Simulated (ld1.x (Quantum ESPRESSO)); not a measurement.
# Pseudopotential generation for Cl: TM, PBE

Task: generate the file, and judge it by its errors in other configurations, its logarithmic derivatives, its ghosts and its cutoff.

Program: ld1.x (Quantum ESPRESSO) 7.5. Reference atom: PBE, scalar-relativistic, spherical and spin-unpolarised. All values are calculated.

### Step 1. The atom and the settings

Typed settings, in words:

- element: chlorine (Cl, Z = 17)
- type: norm-conserving Troullier–Martins (Kleinman–Bylander form)
- frozen core: [Ne]
- valence charge: 7
- reference configuration: 3s2 3p5
- partial waves: 3s (bound): rc 0.95 bohr; 3p (bound): rc 0.95 bohr; 3d channel at -0.2 Ry: rc 0.75 bohr
- local potential: all-electron potential smoothed inside 0.65 bohr (lloc = -2)
- core correction: a·sin(br)/r model core inside 0.80 bohr

The nodes and maxima of the atom's own shells, from an earlier all-electron run, set the scale for the radii.

All-electron outer shells of the reference configuration (PBE, scalar-relativistic, ld1.x):

| shell | level (eV) | outermost node (bohr) | outermost maximum (bohr) |
| --- | --- | --- | --- |
| 2s | -252.70 | 0.12 | 0.36 |
| 2p | -191.63 | – | 0.30 |
| 3s | -20.69 | 0.55 | 1.29 |
| 3p | -8.59 | 0.53 | 1.43 |

### Step 2. The generation run

Cl.in reads:

```
 &input
   title='Cl', zed=17., rel=1, dft='PBE', iswitch=3,
   config='[Ne] 3s2 3p5 3d-2',
   nld=3, rlderiv=1.05, eminld=-4.0, emaxld=5.0, deld=0.02
 /
 &inputp
   pseudotype=2, tm=.true., lloc=-2, rcloc=0.65,
   nlcc=.true., rcore=0.80,
   file_pseudopw='Cl.UPF', file_wfcaegen='ae.wfc', file_wfcncgen='nc.wfc', file_beta='beta', file_chi='chi'
 /
3
3S  1  0   2.00   0.00  0.95  0.95  0.0
3P  2  1   5.00   0.00  0.95  0.95  0.0
3D  3  2  -2.00  -0.20  0.75  0.75  0.0
 &test
   configts(1)='3s2 3p5'
 /
```

Command:

```
ld1.x < Cl.in > Cl.out
```

Output in Cl.out (without the banner and most projector matrices):

```text
     Program LD1 v.7.5
     --------------------------- All-electron run ----------------------------

     Cl
     scalar relativistic calculation

     atomic number is 17.00
     dft =PBE   lsd =0 sic =0 latt =0  beta=0.20 tr2=1.0E-14
     Exchange-correlation= PBE
                           (   1   4   3   4   0   0   0)
     mesh =1157 r(mesh) = 101.16842 a.u. xmin = -7.00 dx = 0.01250
     1 Ry =  13.60569312 eV, c = 137.03599908

     n l     nl                  e(Ry)          e(Ha)          e(eV)
     1 0     1S 1( 2.00)      -202.2174      -101.1087     -2751.3077
     2 0     2S 1( 2.00)       -18.5729        -9.2865      -252.6974
     2 1     2P 1( 6.00)       -14.0845        -7.0423      -191.6299
     3 0     3S 1( 2.00)        -1.5208        -0.7604       -20.6920
     3 1     3P 1( 5.00)        -0.6317        -0.3159        -8.5952

     final scf error:  8.4E-15 reached in  29 iterations

     Etot =    -922.868208 Ry,    -461.434104 Ha,  -12556.261628 eV

     Ekin =     927.016870 Ry,     463.508435 Ha,   12612.707055 eV
     Encl =   -2200.751035 Ry,   -1100.375518 Ha,  -29942.743228 eV
     Eh   =     407.011500 Ry,     203.505750 Ha,    5537.673572 eV
     Exc  =     -56.145543 Ry,     -28.072771 Ha,    -763.899028 eV

     normalization and overlap integrals

     s(1S/1S) =  1.000000  <r> =   0.0910  <r2> =    0.0111  r(max) =   0.0596
     s(2S/2S) =  1.000000  <r> =   0.4442  <r2> =    0.2345  r(max) =   0.3603
     s(2P/2P) =  1.000000  <r> =   0.4069  <r2> =    0.2064  r(max) =   0.3025
     s(3S/3S) =  1.000000  <r> =   1.5356  <r2> =    2.7455  r(max) =   1.2895
     s(3P/3P) =  1.000000  <r> =   1.8437  <r2> =    4.1034  r(max) =   1.4252

     ------------------------ End of All-electron run ------------------------

     --------------------- Generating NC pseudopotential ---------------------

      Generating local potential from pseudized AE potential:
      Matching radius rcloc =   0.6500
      Enforcing V''(0)=0 (lloc=-2)

      Local pseudo, rcloc= 0.648 Estimated cut-off energy=    71.00 Ry

      Computing core charge for nlcc:

       r > 0.80 : true rho core
       r < 0.80 : rho core = a sin(br)/r    a=   7.07  b=   3.37

      Integrated core pseudo-charge :   2.16

      Wfc   3S  rcut= 0.943  Using Troullier-Martins method

      Wfc   3P  rcut= 0.943  Using Troullier-Martins method

      Wfc   3D  rcut= 0.753  Using Troullier-Martins method

     ------------------- End of pseudopotential generation -------------------

     [... the all-electron block is printed once more ...]


     Computing logarithmic derivative in   1.04923
     Computing logarithmic derivative in   1.04923
     Computing the partial wave expansion
     R is outside the sphere for l=    0 j= 0.00
     R is outside the sphere for l=    1 j= 0.00
     R is outside the sphere for l=    2 j= 0.00

     ---------------------- Testing the pseudopotential ----------------------

     Cl
     scalar relativistic calculation

     atomic number is 17.00   valence charge is  7.00
     dft =PBE   lsd =0 sic =0 latt =0  beta=0.20 tr2=1.0E-14
     mesh =1157 r(mesh) = 101.16842 xmin = -7.00 dx = 0.01250

     n l     nl             e AE (Ry)        e PS (Ry)    De AE-PS (Ry)
     1 0     3S   1( 2.00)       -1.52083       -1.52081       -0.00002
     2 1     3P   1( 5.00)       -0.63174       -0.63169       -0.00005

     eps = 8.4E-18  iter =  6

     Etot =    -922.868208 Ry,    -461.434104 Ha,  -12556.261628 eV
     Etotps =   -33.350946 Ry,     -16.675473 Ha,    -453.762737 eV

     Ekin =      12.397418 Ry,       6.198709 Ha,     168.675460 eV
     Encl =     -68.142412 Ry,     -34.071206 Ha,    -927.124741 eV
     Ehrt =      25.322414 Ry,      12.661207 Ha,     344.528998 eV
     Ecxc =      -9.478582 Ry,      -4.739291 Ha,    -128.962675 eV
     (Ecc =      -3.338431 Ry,      -1.669215 Ha,     -45.421662 eV)
     Epseu=       6.550215 Ry,       3.275108 Ha,      89.120221 eV

     ---------------------- End of pseudopotential test ----------------------
```

It took 1.8 s on 1 thread of Neoverse-V1, shared host. (Generation and the later configuration tests together.)

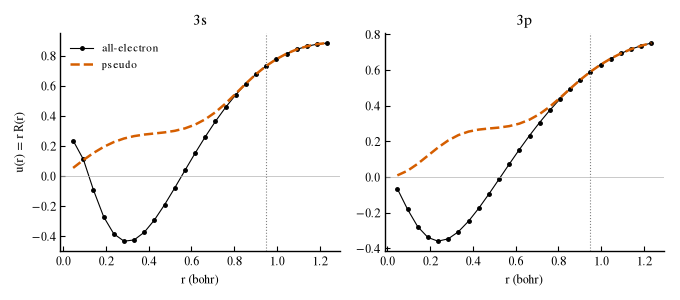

All-electron and pseudo partial waves (3s, 3p), with the matching radii dotted. The curves join 26 sampled radii.

### Step 3. Configuration tests

Cl.test.in reads:

```
 &input
   title='Cl', zed=17., rel=1, dft='PBE', iswitch=2,
   config='[Ne] 3s2 3p5 3d-2'
 /
 &test
   file_pseudo='Cl.UPF', nconf=8,
   configts(1)='3s2 3p5',
   configts(2)='3s2 3p4',
   configts(3)='3s2 3p3',
   configts(4)='3s2 3p2',
   configts(5)='3s1 3p6',
   configts(6)='3s2 3p5.3',
   configts(7)='3s2 3p4.5',
   configts(8)='3s2 3p1'
 /
```

Command:

```
ld1.x < Cl.test.in > Cl.test.out
```

Cl.test.out, the pseudopotential blocks:

```text
     ---------------------- Testing the pseudopotential ----------------------

     Cl
     scalar relativistic calculation

     atomic number is 17.00   valence charge is  7.00
     dft =PBE   lsd =0 sic =0 latt =0  beta=0.20 tr2=1.0E-14
     mesh =1157 r(mesh) = 101.16842 xmin = -7.00 dx = 0.01250

     n l     nl             e AE (Ry)        e PS (Ry)    De AE-PS (Ry)
     1 0     3S   1( 2.00)       -1.52083       -1.52081       -0.00002
     2 1     3P   1( 5.00)       -0.63174       -0.63169       -0.00005

     eps = 7.5E-18  iter =  6

     Etot =    -922.868208 Ry,    -461.434104 Ha,  -12556.261628 eV
     Etotps =   -33.350946 Ry,     -16.675473 Ha,    -453.762737 eV

     Ekin =      12.397418 Ry,       6.198709 Ha,     168.675460 eV
     Encl =     -68.142412 Ry,     -34.071206 Ha,    -927.124741 eV
     Ehrt =      25.322414 Ry,      12.661207 Ha,     344.528998 eV
     Ecxc =      -9.478582 Ry,      -4.739291 Ha,    -128.962675 eV
     (Ecc =      -3.338431 Ry,      -1.669215 Ha,     -45.421662 eV)
     Epseu=       6.550215 Ry,       3.275108 Ha,      89.120221 eV

     ---------------------- End of pseudopotential test ----------------------

     ---------------------- Testing the pseudopotential ----------------------

     Cl
     scalar relativistic calculation

     atomic number is 17.00   valence charge is  7.00
     dft =PBE   lsd =0 sic =0 latt =0  beta=0.20 tr2=1.0E-14
     mesh =1157 r(mesh) = 101.16842 xmin = -7.00 dx = 0.01250

     n l     nl             e AE (Ry)        e PS (Ry)    De AE-PS (Ry)
     1 0     3S   1( 2.00)       -2.35887       -2.35594       -0.00293
     2 1     3P   1( 4.00)       -1.42777       -1.42547       -0.00230

     eps = 4.2E-16  iter = 12

     Etot =    -921.848393 Ry,    -460.924196 Ha,  -12542.386341 eV
     Etotps =   -32.331984 Ry,     -16.165992 Ha,    -439.899051 eV
     dEtot_ae =       1.019815 Ry
     dEtot_ps =       1.018962 Ry,   Delta E=       0.000853 Ry

     Ekin =      11.649228 Ry,       5.824614 Ha,     158.495819 eV
     Encl =     -61.782877 Ry,     -30.891438 Ha,    -840.598862 eV
     Ehrt =      19.873068 Ry,       9.936534 Ha,     270.386870 eV
     Ecxc =      -8.778455 Ry,      -4.389228 Ha,    -119.436971 eV
     (Ecc =      -3.338431 Ry,      -1.669215 Ha,     -45.421662 eV)
     Epseu=       6.707052 Ry,       3.353526 Ha,      91.254093 eV

     ---------------------- End of pseudopotential test ----------------------

     ---------------------- Testing the pseudopotential ----------------------

     Cl
     scalar relativistic calculation

     atomic number is 17.00   valence charge is  7.00
     dft =PBE   lsd =0 sic =0 latt =0  beta=0.20 tr2=1.0E-14
     mesh =1157 r(mesh) = 101.16842 xmin = -7.00 dx = 0.01250

     n l     nl             e AE (Ry)        e PS (Ry)    De AE-PS (Ry)
     1 0     3S   1( 2.00)       -3.30131       -3.29187       -0.00944  !
     2 1     3P   1( 3.00)       -2.32879       -2.32030       -0.00848  !

     eps = 1.5E-15  iter = 12

     Etot =    -919.978069 Ry,    -459.989035 Ha,  -12516.939290 eV
     Etotps =   -30.466478 Ry,     -15.233239 Ha,    -414.517555 eV
     dEtot_ae =       2.890138 Ry
     dEtot_ps =       2.884468 Ry,   Delta E=       0.005671 Ry

     Ekin =      10.445676 Ry,       5.222838 Ha,     142.120668 eV
     Encl =     -54.458015 Ry,     -27.229008 Ha,    -740.939044 eV
     Ehrt =      14.631434 Ry,       7.315717 Ha,     199.070802 eV
     Ecxc =      -7.982217 Ry,      -3.991108 Ha,    -108.603589 eV
     (Ecc =      -3.338431 Ry,      -1.669215 Ha,     -45.421662 eV)
     Epseu=       6.896643 Ry,       3.448322 Ha,      93.833608 eV

     ---------------------- End of pseudopotential test ----------------------

     ---------------------- Testing the pseudopotential ----------------------

     Cl
     scalar relativistic calculation

     atomic number is 17.00   valence charge is  7.00
     dft =PBE   lsd =0 sic =0 latt =0  beta=0.20 tr2=1.0E-14
     mesh =1157 r(mesh) = 101.16842 xmin = -7.00 dx = 0.01250

     n l     nl             e AE (Ry)        e PS (Ry)    De AE-PS (Ry)
     1 0     3S   1( 2.00)       -4.32741       -4.30591       -0.02150  !
     2 1     3P   1( 2.00)       -3.31582       -3.29406       -0.02175  !

     eps = 9.1E-17  iter = 13

     Etot =    -917.162526 Ry,    -458.581263 Ha,  -12478.631870 eV
     Etotps =   -27.665071 Ry,     -13.832536 Ha,    -376.402469 eV
     dEtot_ae =       5.705682 Ry
     dEtot_ps =       5.685875 Ry,   Delta E=       0.019807 Ry

     Ekin =       8.816087 Ry,       4.408043 Ha,     119.948973 eV
     Encl =     -46.412630 Ry,     -23.206315 Ha,    -631.476007 eV
     Ehrt =       9.913686 Ry,       4.956843 Ha,     134.882567 eV
     Ecxc =      -7.135482 Ry,      -3.567741 Ha,     -97.083173 eV
     (Ecc =      -3.338431 Ry,      -1.669215 Ha,     -45.421662 eV)
     Epseu=       7.153268 Ry,       3.576634 Ha,      97.325171 eV

     ---------------------- End of pseudopotential test ----------------------

     ---------------------- Testing the pseudopotential ----------------------

     Cl
     scalar relativistic calculation

     atomic number is 17.00   valence charge is  7.00
     dft =PBE   lsd =0 sic =0 latt =0  beta=0.20 tr2=1.0E-14
     mesh =1157 r(mesh) = 101.16842 xmin = -7.00 dx = 0.01250

     n l     nl             e AE (Ry)        e PS (Ry)    De AE-PS (Ry)
     1 0     3S   1( 1.00)       -1.56901       -1.56813       -0.00088
     2 1     3P   1( 6.00)       -0.67170       -0.67117       -0.00054

     eps = 4.7E-15  iter = 14

     Etot =    -921.974959 Ry,    -460.987479 Ha,  -12544.108353 eV
     Etotps =   -32.457863 Ry,     -16.228931 Ha,    -441.611721 eV
     dEtot_ae =       0.893249 Ry
     dEtot_ps =       0.893083 Ry,   Delta E=       0.000166 Ry

     Ekin =      13.609494 Ry,       6.804747 Ha,     185.166592 eV
     Encl =     -67.476607 Ry,     -33.738304 Ha,    -918.066009 eV
     Ehrt =      25.013838 Ry,      12.506919 Ha,     340.330608 eV
     Ecxc =      -9.404768 Ry,      -4.702384 Ha,    -127.958385 eV
     (Ecc =      -3.338431 Ry,      -1.669215 Ha,     -45.421662 eV)
     Epseu=       5.800180 Ry,       2.900090 Ha,      78.915473 eV

     ---------------------- End of pseudopotential test ----------------------

     ---------------------- Testing the pseudopotential ----------------------

     Cl
     scalar relativistic calculation

     atomic number is 17.00   valence charge is  7.00
     dft =PBE   lsd =0 sic =0 latt =0  beta=0.20 tr2=1.0E-14
     mesh =1157 r(mesh) = 101.16842 xmin = -7.00 dx = 0.01250

     n l     nl             e AE (Ry)        e PS (Ry)    De AE-PS (Ry)
     1 0     3S   1( 2.00)       -1.29508       -1.29543        0.00035
     2 1     3P   1( 5.30)       -0.41816       -0.41833        0.00017

     eps = 6.8E-15  iter = 17

     Etot =    -923.025344 Ry,    -461.512672 Ha,  -12558.399577 eV
     Etotps =   -33.508119 Ry,     -16.754060 Ha,    -455.901185 eV
     dEtot_ae =      -0.157136 Ry
     dEtot_ps =      -0.157173 Ry,   Delta E=       0.000037 Ry

     Ekin =      12.532123 Ry,       6.266061 Ha,     170.508214 eV
     Encl =     -69.816488 Ry,     -34.908244 Ha,    -949.901707 eV
     Ehrt =      26.928467 Ry,      13.464233 Ha,     366.380455 eV
     Ecxc =      -9.661349 Ry,      -4.830675 Ha,    -131.449352 eV
     (Ecc =      -3.338431 Ry,      -1.669215 Ha,     -45.421662 eV)
     Epseu=       6.509129 Ry,       3.254564 Ha,      88.561205 eV

     ---------------------- End of pseudopotential test ----------------------

     ---------------------- Testing the pseudopotential ----------------------

     Cl
     scalar relativistic calculation

     atomic number is 17.00   valence charge is  7.00
     dft =PBE   lsd =0 sic =0 latt =0  beta=0.20 tr2=1.0E-14
     mesh =1157 r(mesh) = 101.16842 xmin = -7.00 dx = 0.01250

     n l     nl             e AE (Ry)        e PS (Ry)    De AE-PS (Ry)
     1 0     3S   1( 2.00)       -1.92498       -1.92386       -0.00111
     2 1     3P   1( 4.50)       -1.01498       -1.01416       -0.00082

     eps = 1.8E-15  iter = 14

     Etot =    -922.457888 Ry,    -461.228944 Ha,  -12550.678939 eV
     Etotps =   -32.940782 Ry,     -16.470391 Ha,    -448.182166 eV
     dEtot_ae =       0.410320 Ry
     dEtot_ps =       0.410164 Ry,   Delta E=       0.000156 Ry

     Ekin =      12.080827 Ry,       6.040414 Ha,     164.368031 eV
     Encl =     -65.100145 Ry,     -32.550073 Ha,    -885.732599 eV
     Ehrt =      22.597047 Ry,      11.298524 Ha,     307.448493 eV
     Ecxc =      -9.143727 Ry,      -4.571864 Ha,    -124.406745 eV
     (Ecc =      -3.338431 Ry,      -1.669215 Ha,     -45.421662 eV)
     Epseu=       6.625216 Ry,       3.312608 Ha,      90.140653 eV

     ---------------------- End of pseudopotential test ----------------------

     ---------------------- Testing the pseudopotential ----------------------

     Cl
     scalar relativistic calculation

     atomic number is 17.00   valence charge is  7.00
     dft =PBE   lsd =0 sic =0 latt =0  beta=0.20 tr2=1.0E-14
     mesh =1157 r(mesh) = 101.16842 xmin = -7.00 dx = 0.01250

     n l     nl             e AE (Ry)        e PS (Ry)    De AE-PS (Ry)
     1 0     3S   1( 2.00)       -5.42254       -5.37962       -0.04292  !
     2 1     3P   1( 1.00)       -4.37518       -4.32710       -0.04809  !

     eps = 6.1E-15  iter = 14

     Etot =    -913.322754 Ry,    -456.661377 Ha,  -12426.389116 eV
     Etotps =   -23.858513 Ry,     -11.929256 Ha,    -324.611604 eV
     dEtot_ae =       9.545454 Ry
     dEtot_ps =       9.492433 Ry,   Delta E=       0.053020 Ry

     Ekin =       6.845791 Ry,       3.422895 Ha,      93.141725 eV
     Encl =     -37.915628 Ry,     -18.957814 Ha,    -515.868403 eV
     Ehrt =       5.956418 Ry,       2.978209 Ha,      81.041200 eV
     Ecxc =      -6.286799 Ry,      -3.143400 Ha,     -85.536258 eV
     (Ecc =      -3.338431 Ry,      -1.669215 Ha,     -45.421662 eV)
     Epseu=       7.541706 Ry,       3.770853 Ha,     102.610132 eV

     ---------------------- End of pseudopotential test ----------------------
```

Excitation and ionisation energies from 3s2 3p5, with the error of the potential. The frozen-core shift comes from a second all-electron run, not shown, with the core orbitals held at their reference shape; it is that run's ΔE less the relaxed one.

| valence configuration | charge | ΔE all-electron (eV) | error AE − PS (meV) | frozen-core shift (meV) |
| --- | --- | --- | --- | --- |
| 3s2 3p4 | +1 | 13.875 | +12 | +1.2 |
| 3s2 3p3 | +2 | 39.322 | +77 | +8.2 |
| 3s2 3p2 | +3 | 77.630 | +269 | +32 |
| 3s1 3p6 | 0 | 12.153 | +2.3 | +0.2 |
| 3s2 3p5.3 | -0.3 | -2.138 | +0.5 | 0.0 |
| 3s2 3p4.5 | +0.5 | 5.583 | +2.1 | +0.3 |
| 3s2 3p1 | +4 | 129.873 | +721 | +90 |

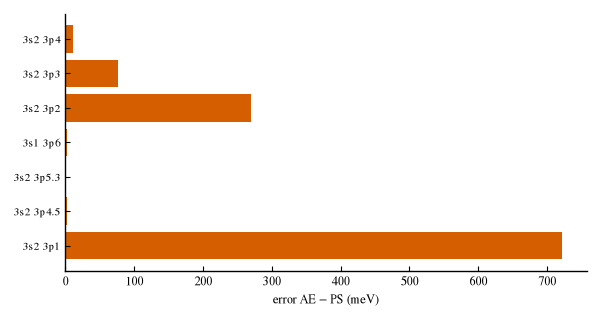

Error of the potential in each test configuration.

### Step 4. Does it scatter like the atom?

Taken from the files of the generation run. The phase is arctan(r·u′/u) with u = r·R, unwrapped, with energies in Ry. A pole is an energy at which the radial function vanishes at the test radius. The pseudo phase is shifted by a multiple of π to meet the all-electron one at the reference energy. Levels narrower than the energy grid can be missing from the poles. The last column is the largest difference on the grid between −1 and +1 Ry.

```tsv
channel	radius (bohr)	reference (Ry)	poles AE	poles PS	window around the reference with phases within 0.05 rad (Ry)	largest difference near zero (rad)
s	1.05	-1.52	none	-0.06	below -0.7	2.761
p	1.05	-0.63	none	none	below 1.3	0.020
d	1.05	-0.20	none	none	the whole range	0.000
```

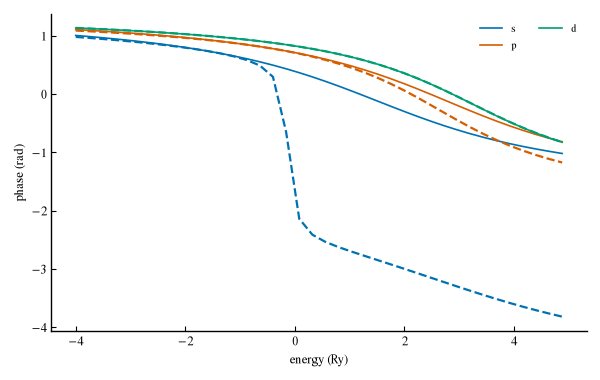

Phases by channel: all-electron solid, pseudo dashed.

### Step 5. Plane-wave convergence, by spherical Bessel functions

A separate test, outside the generator: the pseudo-atom's Hamiltonian at the reference potential is diagonalised in spherical Bessel functions j_l(qr) that vanish at 20 bohr, with q² up to the cutoff.

All-electron valence levels (Ry): 3s -1.5208, 3p -0.6317. The lowest levels of each channel (Ry) by cutoff; the last column sums, over occupied levels, occupation times the distance from the level at 400 Ry. A positive value at high cutoff is not a bound level.

```
cutoff (Ry)     s #1     p #1    d #1    f #1  Σ f·Δε (mRy)
          8  -1.2349  -0.4666  0.0748  0.1192        1390.5
         25  -1.4627  -0.4921  0.0746  0.1192         807.5
         50  -1.4811  -0.5001  0.0746  0.1192         730.7
        100  -1.5145  -0.6022  0.0746  0.1192         153.3
        160  -1.5182  -0.6305  0.0745  0.1192           4.6
        180  -1.5186  -0.6306  0.0745  0.1192           3.3
        300  -1.5194  -0.6307  0.0745  0.1192           0.9
        400  -1.5196  -0.6308  0.0745  0.1192           0.0
```

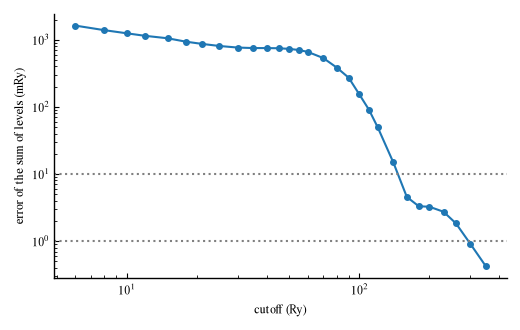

Occupation-weighted error of the valence levels against the cutoff; the dotted lines mark 10 and 1 mRy.

The sum stays within 10 mRy from 160 Ry and within 1 mRy from 300 Ry. The sum leaves out empty levels, which can need more. Ghost test: no level below the all-electron spectrum of its channel (s, p, d, f tested).

### Step 6. Summary of results

| quantity | value |
| --- | --- |
| cutoffs for 10 and 1 mRy, occupied levels | 160 Ry and 300 Ry |
| bound ghosts | none below the valence levels; a pole at negative energy in s is suspect |
| largest test error (AE − PS) | +721 meV, for 3s2 3p1 |
| largest phase difference near zero energy, channels read | 2.761 rad |

**Reading.** By total energies transferability is poor: the largest error is 721 meV on 129.9 eV, for 3s2 3p1. That test lies far up in energy; among those under 40 eV, nearer to bonding, the largest error is 77 meV. Freezing the core alone would shift it much less, so the error comes from the pseudisation. The potential is very hard: the looser tolerance needs 160 Ry. The ghost test, which looks below the valence levels, finds nothing, but the pseudo curve has an extra pole at negative energy (s at -0.06 Ry): a spurious bound state among the atom's levels is likely, and the file can't be cleared. Of the channels read, s scatters worst near zero energy, by up to 2.76 rad. The pseudo curves have a pole with no partner nearby in the atom's: s at -0.06 Ry.
